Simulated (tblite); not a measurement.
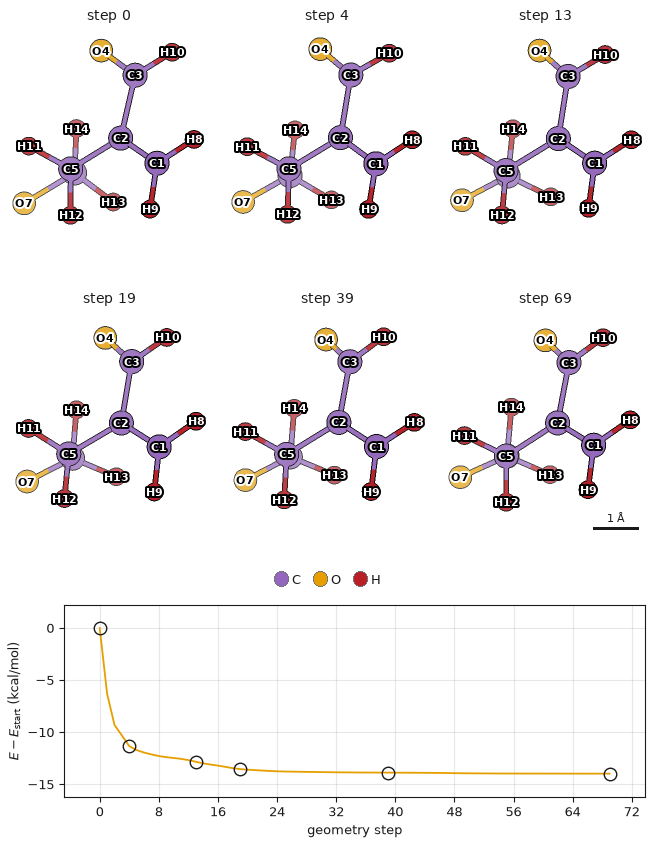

Frames of a relaxation of C5H7O2 (multiplicity 2), marked on the history of the run. The picture is a ball-and-stick view, seen from a free direction.

The calculation used GFN2-xTB geometry optimisation, gas phase (tblite 0.8.0). 

### What happens along the run?

After 69 geometry steps the energy has fallen by 14.0 kcal/mol. The largest move after the best rigid fit is that of an O atom, 0.37 Å. Largest moves by element: O 0.37 Å, H 0.25 Å, C 0.19 Å. Some distances before and after: C–O 1.397 → 1.297 Å, C–O 1.259 → 1.208 Å, C–H 1.098 → 1.136 Å, C–C 1.521 → 1.555 Å. Among the angles between lasting bonds that change: H–C–H 113.5° → 102.0°, C–C–O 115.6° → 125.4°, C–C–O 108.0° → 116.7°. From step 0 to 4: a C atom moves most (0.08 Å), energy −11.3 kcal/mol. From step 4 to 13: an H atom moves most (0.12 Å), energy −1.50 kcal/mol. From step 13 to 19: an O atom moves most (0.15 Å), energy −0.71 kcal/mol. From step 19 to 39: an O atom moves most (0.11 Å), energy −0.34 kcal/mol. From step 39 to 69: an H atom moves most (0.11 Å), energy −0.10 kcal/mol.

| step | E − E(0), kcal/mol |
| --- | --- |
| 0 | 0.00 |
| 1 | -6.31 |
| 2 | -9.30 |
| 3 | -10.31 |
| 4 | -11.33 |
| 5 | -11.71 |
| 6 | -11.95 |
| 7 | -12.12 |
| 8 | -12.28 |
| 9 | -12.38 |
| 10 | -12.47 |
| 13 | -12.83 |
| 16 | -13.20 |
| 19 | -13.53 |
| 22 | -13.67 |
| 26 | -13.78 |
| 29 | -13.81 |
| 32 | -13.84 |
| 35 | -13.86 |
| 38 | -13.87 |
| 41 | -13.88 |
| 44 | -13.89 |
| 47 | -13.91 |
| 50 | -13.94 |
| 53 | -13.95 |
| 57 | -13.96 |
| 60 | -13.96 |
| 63 | -13.96 |
| 66 | -13.97 |
| 69 | -13.97 |

Time and hardware: the GFN2-xTB geometry optimisation behind this (14 atoms in its input) took 0.25 s of wall time on one thread of Arm Neoverse V2, with a peak memory of 0.18 GiB. The host was shared, so the time is rough.
